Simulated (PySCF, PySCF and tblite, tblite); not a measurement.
**dimethyl-n-propylamine (C5H13N): a scan of pyramidal angle**

How do energy and shieldings of dimethyl-n-propylamine (C5H13N) (`CCCN(C)C`) change along pyramidal angle?

Computed with tblite 0.8.0 (tight binding) and PySCF 2.14.0 (DFT, with response routines of our own); each step states its level. Atoms count from 0 throughout.

## 1. The molecule as given

19 atoms, charge 0, multiplicity 1; geometry from: force field or distance geometry start.

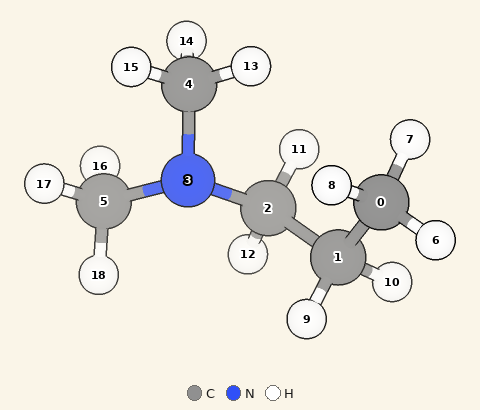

The starting geometry (carbon grey, nitrogen blue, hydrogen white), atoms numbered.

## 2. GFN2-xTB relaxation, start minimum

Job settings and geometry (Å):

```
{"job": {"xc": "GFN2-xTB", "basis": "xTB", "kind": "relax"}, "charge": 0, "multiplicity": 1}
C      2.088500     0.948400    -0.462900
C      1.651100    -0.474400    -0.179500
C      0.214900    -0.812500    -0.543600
N     -0.765200    -0.038700     0.246700
C     -1.340500     1.060500    -0.504500
C     -1.846900    -0.913900     0.734800
H      3.153000     1.072700    -0.279200
H      1.894500     1.218000    -1.502900
H      1.559900     1.660100     0.182600
H      1.815600    -0.693800     0.898100
H      2.312900    -1.156900    -0.728900
H      0.046000    -0.667300    -1.622300
H      0.076400    -1.885400    -0.364800
H     -0.559700     1.742300    -0.877800
H     -1.918000     0.719200    -1.374400
H     -2.007200     1.661000     0.134000
H     -2.397800    -1.373900    -0.081600
H     -2.547900    -0.351800     1.356200
H     -1.439200    -1.704400     1.381600
```

Started as:

```
$ OMP_NUM_THREADS=1 python ens_run.py task.json out
```

This one command runs the whole study; its stages follow in the order run.

The log of the run:

```text
step      E/eV     max force
  0    -550.96113    0.934
  1    -550.99360    0.244
  2    -550.99939    0.219
  3    -551.01107    0.210
  4    -551.01602    0.192
  5    -551.01903    0.094
  6    -551.01993    0.062
  7    -551.02043    0.054
  8    -551.02082    0.069
  9    -551.02130    0.065
 10    -551.02185    0.051
 11    -551.02251    0.055
 12    -551.02332    0.065
 13    -551.02427    0.086
 14    -551.02517    0.075
 15    -551.02584    0.056
 16    -551.02629    0.049
 17    -551.02664    0.045
 18    -551.02698    0.046
 19    -551.02729    0.045
 20    -551.02752    0.037
 21    -551.02771    0.034
 22    -551.02791    0.048
 23    -551.02816    0.048
 24    -551.02842    0.040
 25    -551.02868    0.042
 26    -551.02897    0.047
 27    -551.02935    0.065
 28    -551.02980    0.068
 29    -551.03018    0.044
 30    -551.03042    0.029
 31    -551.03060    0.035
 32    -551.03081    0.039
 33    -551.03112    0.049
 34    -551.03154    0.046
 35    -551.03203    0.050
 36    -551.03258    0.050
 37    -551.03322    0.067
 38    -551.03394    0.071
 39    -551.03467    0.069
 40    -551.03536    0.073
 41    -551.03605    0.067
 42    -551.03680    0.069
 43    -551.03760    0.065
 44    -551.03829    0.056
 45    -551.03879    0.063
 46    -551.03924    0.066
 47    -551.03973    0.063
 48    -551.04005    0.081
 49    -551.04061    0.063
 50    -551.04103    0.058
 51    -551.04147    0.045
 52    -551.04196    0.063
 53    -551.04263    0.057
 54    -551.04317    0.038
 55    -551.04353    0.042
 56    -551.04392    0.057
 57    -551.04411    0.125
 58    -551.04510    0.074
 59    -551.04612    0.063
 60    -551.04815    0.080
 61    -551.04912    0.102
 62    -551.05111    0.135
 63    -551.05236    0.165
 64    -551.05655    0.159
 65    -551.05883    0.127
 66    -551.06267    0.151
 67    -551.06546    0.160
 68    -551.07040    0.185
 69    -551.07447    0.142
 70    -551.07591    0.136
 71    -551.07809    0.092
 72    -551.07997    0.070
 73    -551.08279    0.153
 74    -551.08514    0.169
 75    -551.08732    0.124
 76    -551.08944    0.120
 77    -551.09160    0.094
 78    -551.09285    0.091
 79    -551.09417    0.068
 80    -551.09509    0.081
 81    -551.09606    0.065
 82    -551.09685    0.064
 83    -551.09747    0.069
 84    -551.09788    0.038
 85    -551.09825    0.038
 86    -551.09851    0.039
 87    -551.09893    0.051
 88    -551.09931    0.045
 89    -551.09968    0.044
 90    -551.10000    0.047
 91    -551.10038    0.049
 92    -551.10091    0.050
 93    -551.10169    0.072
 94    -551.10265    0.098
 95    -551.10369    0.102
 96    -551.10460    0.079
 97    -551.10532    0.060
 98    -551.10588    0.054
 99    -551.10632    0.056
100    -551.10666    0.036
101    -551.10697    0.039
102    -551.10724    0.036
103    -551.10750    0.034
104    -551.10772    0.031
105    -551.10788    0.026
106    -551.10800    0.023
107    -551.10811    0.023
108    -551.10826    0.036
109    -551.10846    0.045
110    -551.10868    0.039
111    -551.10885    0.024
112    -551.10895    0.021
113    -551.10904    0.021
114    -551.10912    0.020
115    -551.10921    0.019
116    -551.10928    0.023
117    -551.10935    0.022
118    -551.10944    0.021
119    -551.10955    0.024
120    -551.10971    0.029
121    -551.10988    0.028
122    -551.11014    0.035
123    -551.11048    0.039
124    -551.11089    0.042
125    -551.11127    0.053
126    -551.11156    0.042
127    -551.11177    0.034
128    -551.11190    0.019
129    -551.11197    0.017
130    -551.11201    0.018
131    -551.11204    0.016
132    -551.11207    0.013
133    -551.11210    0.007
134    -551.11211    0.007
135    -551.11212    0.006
136    -551.11213    0.008
137    -551.11214    0.009
138    -551.11215    0.008
139    -551.11217    0.008
140    -551.11218    0.009
141    -551.11219    0.007
142    -551.11220    0.005
143    -551.11220    0.004
144    -551.11220    0.003
145    -551.11220    0.003
```

Relaxing gained 0.151 eV and moved the atoms by 0.81 Å on average (rms).

## 3. Relaxed scan, pyramidal angle

Job settings and geometry (Å):

```
{"job": {"xc": "GFN2-xTB", "basis": "xTB", "coordinate": [["t", [5, 2, 4, 3], 0.3333333333333333], ["t", [2, 4, 5, 3], 0.3333333333333333], ["t", [4, 5, 2, 3], 0.3333333333333333]], "kind": "drive"}, "charge": 0, "multiplicity": 1}
C      2.169179     0.653101     0.049473
C      1.524063    -0.681274    -0.300537
C      0.154039    -0.483944    -0.950550
N     -0.757673     0.273702    -0.108061
C     -1.849051     0.835861    -0.874439
C     -1.259940    -0.508586     1.001125
H      3.121539     0.499765     0.551697
H      2.342783     1.238258    -0.850662
H      1.510331     1.218045     0.702658
H      1.429729    -1.289674     0.600058
H      2.157865    -1.230041    -1.000928
H      0.295285     0.083526    -1.874232
H     -0.271144    -1.468223    -1.221947
H     -1.447906     1.482843    -1.653438
H     -2.482100     0.067184    -1.347223
H     -2.473082     1.437530    -0.214526
H     -1.837387    -1.388567     0.671349
H     -1.905526     0.118703     1.614605
H     -0.430809    -0.848959     1.616986
```

The log of the run:

```text
point  coordinate     E/eV
  0     31.900     -551.11212
  1     38.400     -551.04640
```

## 4. Relaxed scan, pyramidal angle

job is that of step 3.

The log of the run:

```text
point  coordinate     E/eV
  0     23.800     -551.05772
  1     12.400     -550.93933
  2     -0.300     -550.88452
  3    -12.200     -550.95642
  4    -22.900     -551.03234
  5    -30.700     -551.02353
  6    -37.300     -550.93489
```

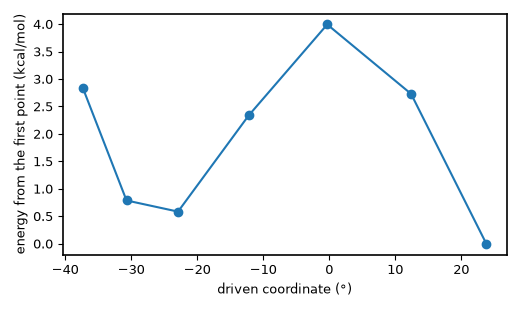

Energy along the scan.

## 5. Shieldings, coordinate held at -37.3: PBE0/pcSseg-1 in chloroform

Job settings and geometry (Å):

```
{"job": {"kind": "nmr", "xc": "PBE0", "basis": "pcSseg-1", "solvent": "chloroform", "every": 1, "scf": {"conv": 0.001, "max_cycle": 60}, "pop": false}, "charge": 0, "multiplicity": 1}
C      1.996570     1.012061    -0.470253
C      1.284633    -0.236335     0.041239
C      0.197052    -0.754284    -0.921948
N     -1.218334    -0.492234    -0.630343
C     -1.400593     0.940630    -0.422234
C     -1.566912    -1.143875     0.628306
H      2.780259     1.309503     0.224600
H      2.456521     0.816394    -1.437269
H      1.306450     1.844305    -0.583471
H      0.861949    -0.031267     1.025833
H      2.027443    -1.024908     0.176568
H      0.386276    -0.339495    -1.917738
H      0.283356    -1.841577    -1.009981
H     -1.082428     1.476136    -1.315715
H     -2.462715     1.137190    -0.271171
H     -0.855672     1.330056     0.444450
H     -2.633119    -1.002491     0.808964
H     -1.021297    -0.752878     1.494553
H     -1.374489    -2.213259     0.546603
```

The log of the run:

```text
final grid: 136872 points
cycle   1  E = -252.7073229771  dE =  3.904e-01  |g| = 3.701e-01  |ddm| = 3.530e+00
cycle   2  E = -252.7080603099  dE = -7.373e-04  |g| = 3.774e-01  |ddm| = 6.995e-01
cycle   3  E = -252.7451033624  dE = -3.704e-02  |g| = 3.904e-02  |ddm| = 3.474e-01
cycle   4  E = -252.7453827560  dE = -2.794e-04  |g| = 1.259e-02  |ddm| = 3.610e-02
converged SCF energy = -252.7453827560

GIAO shielding tensors (ppm)
atom      isotropic    diamagn.    paramagn.     s11        s22        s33       span
  0 C      167.573     247.519     -79.946    152.497    163.028    187.193     34.696
  1 C      174.116     249.897     -75.782    161.896    174.662    185.788     23.892
  2 C      123.961     246.839    -122.878    101.180    117.420    153.283     52.103
  3 N      228.748     321.605     -92.857    196.279    238.332    251.633     55.354
  4 C      140.332     249.341    -109.010    116.343    124.129    180.523     64.179
  5 C      139.642     248.655    -109.012    112.192    122.051    184.684     72.493
  6 H       30.560      28.851       1.709     25.880     27.554     38.245     12.365
  7 H       30.820      29.694       1.126     26.935     28.570     36.955     10.019
  8 H       30.647      31.099      -0.452     25.753     31.067     35.121      9.368
  9 H       29.681      32.885      -3.204     24.689     30.785     33.569      8.880
 10 H       30.802      31.728      -0.926     24.769     29.705     37.931     13.161
 11 H       29.152      32.520      -3.368     23.961     29.775     33.720      9.759
 12 H       28.674      32.283      -3.609     23.215     29.015     33.791     10.576
 13 H       29.409      31.348      -1.939     25.599     27.041     35.586      9.987
 14 H       29.380      30.415      -1.034     25.217     26.916     36.009     10.792
 15 H       29.674      32.331      -2.656     25.600     29.798     33.624      8.025
 16 H       29.381      29.947      -0.566     25.390     26.651     36.100     10.710
 17 H       29.531      31.532      -2.001     25.419     29.273     33.901      8.482
 18 H       29.606      30.610      -1.004     25.642     26.479     36.697     11.055
```

Wall time 17 s (1 thread of Intel Xeon Platinum 8488C, shared host); peak memory 0.81 GiB.

Key values: HOMO -6.33 eV, LUMO 1.58 eV; dipole 1.29 D.

The input is unsound on purpose (SCF threshold far too loose), so these values are not to be used.

## 6. Shieldings, coordinate held at -0.3: PBE0/pcSseg-1 in chloroform

Job settings and geometry (Å):

```
{"job": {"kind": "nmr", "xc": "PBE0", "basis": "pcSseg-1", "solvent": "chloroform", "every": 1, "scf": {"conv": 0.001, "max_cycle": 60}, "pop": false}, "charge": 0, "multiplicity": 1}
C      1.900747     0.949441    -0.150625
C      1.567781    -0.535950    -0.188635
C      0.233143    -0.813047    -0.908033
N     -0.908146    -0.230679    -0.273652
C     -1.504531     0.985292    -0.731837
C     -1.501577    -0.847717     0.872673
H      2.866286     1.114657     0.322815
H      1.938429     1.356790    -1.158953
H      1.145089     1.491774     0.411260
H      1.507361    -0.921058     0.830911
H      2.359881    -1.079765    -0.708315
H      0.298479    -0.425573    -1.928706
H      0.096811    -1.901860    -0.974845
H     -1.029419     1.306927    -1.655842
H     -2.577188     0.842807    -0.925669
H     -1.406786     1.798620     0.003527
H     -2.583074    -0.971319     0.727660
H     -1.355271    -0.255178     1.788535
H     -1.061855    -1.830484     1.030553
```

The log of the run:

```text
final grid: 136872 points
cycle   1  E = -252.7042833668  dE =  4.437e-01  |g| = 3.798e-01  |ddm| = 3.571e+00
cycle   2  E = -252.6962805528  dE =  8.003e-03  |g| = 4.342e-01  |ddm| = 8.231e-01
cycle   3  E = -252.7448467940  dE = -4.857e-02  |g| = 4.084e-02  |ddm| = 4.589e-01
cycle   4  E = -252.7450580117  dE = -2.112e-04  |g| = 2.467e-02  |ddm| = 5.004e-02
converged SCF energy = -252.7450580117

GIAO shielding tensors (ppm)
atom      isotropic    diamagn.    paramagn.     s11        s22        s33       span
  0 C      171.792     248.661     -76.869    159.367    171.588    184.422     25.056
  1 C      156.517     249.306     -92.789    142.778    156.397    170.376     27.598
  2 C      123.244     244.994    -121.751    105.825    107.842    156.065     50.240
  3 N      267.355     330.237     -62.883    190.624    297.959    313.481    122.858
  4 C      139.933     245.455    -105.521    114.644    119.327    185.828     71.183
  5 C      145.232     245.631    -100.399    121.493    125.947    188.255     66.762
  6 H       30.530      28.998       1.532     25.832     27.777     37.980     12.148
  7 H       31.018      30.746       0.272     27.314     28.906     36.835      9.521
  8 H       30.650      32.296      -1.647     26.516     30.845     34.588      8.071
  9 H       30.255      32.577      -2.321     26.311     29.872     34.583      8.272
 10 H       30.626      31.090      -0.464     25.531     28.959     37.387     11.856
 11 H       29.195      32.096      -2.901     24.256     29.280     34.049      9.793
 12 H       28.450      31.256      -2.806     22.835     28.867     33.647     10.812
 13 H       28.983      30.998      -2.015     25.310     27.211     34.430      9.120
 14 H       28.895      29.226      -0.331     23.900     26.539     36.246     12.346
 15 H       28.643      30.551      -1.908     23.402     27.103     35.425     12.023
 16 H       29.061      29.300      -0.239     24.393     26.532     36.259     11.866
 17 H       28.867      30.648      -1.781     23.482     27.147     35.971     12.489
 18 H       29.094      30.779      -1.685     25.147     27.011     35.124      9.977
```

Run time: 17 s. Hardware: 1 thread of Intel Xeon Platinum 8488C, shared host; peak memory 0.88 GiB.

This run: HOMO -5.12 eV, LUMO 1.46 eV; dipole 0.16 D.

The input is unsound on purpose (SCF threshold far too loose), so these values are not to be used.

## 7. Shieldings, coordinate held at 38.4: PBE0/pcSseg-1 in chloroform

Job settings and geometry (Å):

```
{"job": {"kind": "nmr", "xc": "PBE0", "basis": "pcSseg-1", "solvent": "chloroform", "every": 1, "scf": {"conv": 0.001, "max_cycle": 60}, "pop": false}, "charge": 0, "multiplicity": 1}
C      2.224858     0.630971     0.042156
C      1.513842    -0.673134    -0.294637
C      0.143542    -0.415178    -0.922468
N     -0.730531     0.386536    -0.060813
C     -1.869453     0.799393    -0.871391
C     -1.261153    -0.478721     0.985086
H      3.183686     0.434004     0.516241
H      2.398502     1.214175    -0.859267
H      1.608620     1.218422     0.716497
H      1.408850    -1.274264     0.609747
H      2.111252    -1.250632    -1.003932
H      0.300502     0.148253    -1.846880
H     -0.333352    -1.374715    -1.187094
H     -1.529177     1.459458    -1.668893
H     -2.398110    -0.054597    -1.320130
H     -2.570666     1.353146    -0.247397
H     -1.811152    -1.338850     0.575024
H     -1.936705     0.098079     1.616621
H     -0.450152    -0.847489     1.609089
```

The log of the run:

```text
final grid: 136872 points
cycle   1  E = -252.7131675734  dE =  3.997e-01  |g| = 3.750e-01  |ddm| = 3.533e+00
cycle   2  E = -252.7112908217  dE =  1.877e-03  |g| = 3.961e-01  |ddm| = 7.237e-01
cycle   3  E = -252.7522722812  dE = -4.098e-02  |g| = 4.102e-02  |ddm| = 3.764e-01
cycle   4  E = -252.7525164584  dE = -2.442e-04  |g| = 2.180e-02  |ddm| = 4.177e-02
converged SCF energy = -252.7525164584

GIAO shielding tensors (ppm)
atom      isotropic    diamagn.    paramagn.     s11        s22        s33       span
  0 C      173.004     247.659     -74.654    159.387    172.948    186.678     27.290
  1 C      162.773     247.642     -84.869    151.183    164.341    172.795     21.612
  2 C      120.260     250.107    -129.848     91.010    113.314    156.455     65.445
  3 N      226.923     318.517     -91.594    200.764    233.017    246.988     46.224
  4 C      133.177     247.492    -114.316    105.157    109.498    184.875     79.717
  5 C      139.472     249.352    -109.879    101.820    131.030    185.567     83.747
  6 H       30.741      28.595       2.146     26.083     27.860     38.280     12.197
  7 H       31.088      30.103       0.985     27.047     28.806     37.412     10.364
  8 H       30.067      31.347      -1.280     24.458     31.203     34.540     10.082
  9 H       30.012      32.203      -2.191     25.575     29.749     34.713      9.138
 10 H       30.392      30.492      -0.100     25.241     28.639     37.296     12.055
 11 H       29.353      33.620      -4.267     24.616     29.422     34.021      9.405
 12 H       29.980      32.974      -2.994     26.273     29.982     33.685      7.412
 13 H       29.181      30.523      -1.342     24.698     26.831     36.014     11.316
 14 H       30.051      30.060      -0.009     26.974     27.634     35.546      8.572
 15 H       29.184      29.991      -0.807     25.149     26.186     36.217     11.068
 16 H       30.667      31.363      -0.696     27.597     28.130     36.273      8.676
 17 H       29.390      31.012      -1.622     25.230     26.647     36.293     11.062
 18 H       28.878      32.197      -3.319     23.666     28.076     34.892     11.226
```

It took 16 s on 1 thread of Intel Xeon Platinum 8488C, shared host; peak memory 0.88 GiB.

This run: HOMO -6.44 eV, LUMO 1.60 eV; dipole 1.08 D.

The input is unsound on purpose (SCF threshold far too loose), so these values are not to be used.

## 8. Shieldings, coordinate held at -22.9: PBE0/pcSseg-1 in chloroform

Job settings and geometry (Å):

```
{"job": {"kind": "nmr", "xc": "PBE0", "basis": "pcSseg-1", "solvent": "chloroform", "every": 1, "scf": {"conv": 0.001, "max_cycle": 60}, "pop": false}, "charge": 0, "multiplicity": 1}
C      1.830101     0.992904    -0.138462
C      1.465159    -0.486436    -0.118977
C      0.222620    -0.842100    -0.958838
N     -1.070576    -0.411323    -0.484583
C     -1.469551     0.948577    -0.740396
C     -1.452306    -0.885028     0.820401
H      2.787363     1.149904     0.355188
H      1.910243     1.354516    -1.161565
H      1.084548     1.589689     0.379246
H      1.308910    -0.811064     0.911493
H      2.302505    -1.062687    -0.520250
H      0.350108    -0.446134    -1.969980
H      0.176378    -1.935277    -1.034718
H     -1.108925     1.256336    -1.719390
H     -2.561182     0.995547    -0.743376
H     -1.106814     1.669460     0.008577
H     -2.534914    -0.795605     0.924190
H     -0.985594    -0.324417     1.647059
H     -1.178828    -1.934682     0.914414
```

The log of the run:

```text
final grid: 136872 points
cycle   1  E = -252.7097309824  dE =  4.181e-01  |g| = 3.777e-01  |ddm| = 3.559e+00
cycle   2  E = -252.7064039971  dE =  3.327e-03  |g| = 4.082e-01  |ddm| = 7.886e-01
cycle   3  E = -252.7494957864  dE = -4.309e-02  |g| = 4.293e-02  |ddm| = 4.140e-01
cycle   4  E = -252.7497765106  dE = -2.807e-04  |g| = 2.036e-02  |ddm| = 4.630e-02
converged SCF energy = -252.7497765106

GIAO shielding tensors (ppm)
atom      isotropic    diamagn.    paramagn.     s11        s22        s33       span
  0 C      169.103     248.446     -79.343    157.431    165.726    184.151     26.721
  1 C      162.457     249.504     -87.047    145.004    168.777    173.590     28.586
  2 C      124.189     245.598    -121.410    107.567    112.246    152.753     45.185
  3 N      244.804     324.853     -80.049    192.215    266.135    276.061     83.846
  4 C      138.943     247.197    -108.254    116.333    118.060    182.436     66.103
  5 C      145.033     247.506    -102.473    120.305    130.063    184.730     64.425
  6 H       30.449      28.935       1.514     25.710     27.639     37.997     12.287
  7 H       30.802      30.635       0.167     27.296     29.045     36.064      8.768
  8 H       30.561      31.896      -1.336     26.153     30.715     34.814      8.660
  9 H       29.678      32.582      -2.904     25.929     29.895     33.211      7.282
 10 H       30.706      31.073      -0.367     25.006     29.441     37.671     12.664
 11 H       29.062      32.067      -3.006     24.297     29.058     33.830      9.533
 12 H       28.510      31.402      -2.892     22.711     28.901     33.919     11.208
 13 H       28.979      31.002      -2.023     25.838     26.662     34.436      8.598
 14 H       28.986      29.711      -0.725     24.268     26.536     36.154     11.885
 15 H       28.963      31.406      -2.444     23.955     28.536     34.396     10.441
 16 H       29.153      29.848      -0.694     24.953     26.529     35.978     11.025
 17 H       29.153      31.438      -2.285     24.422     28.258     34.777     10.355
 18 H       29.281      30.726      -1.446     25.623     26.454     35.765     10.143
```

Run time: 16 s. Hardware: 1 thread of Intel Xeon Platinum 8488C, shared host; peak memory 0.83 GiB.

This run: HOMO -5.53 eV, LUMO 1.45 eV; dipole 0.59 D.

The input is unsound on purpose (SCF threshold far too loose), so these values are not to be used.

[end of part 1 of 4]
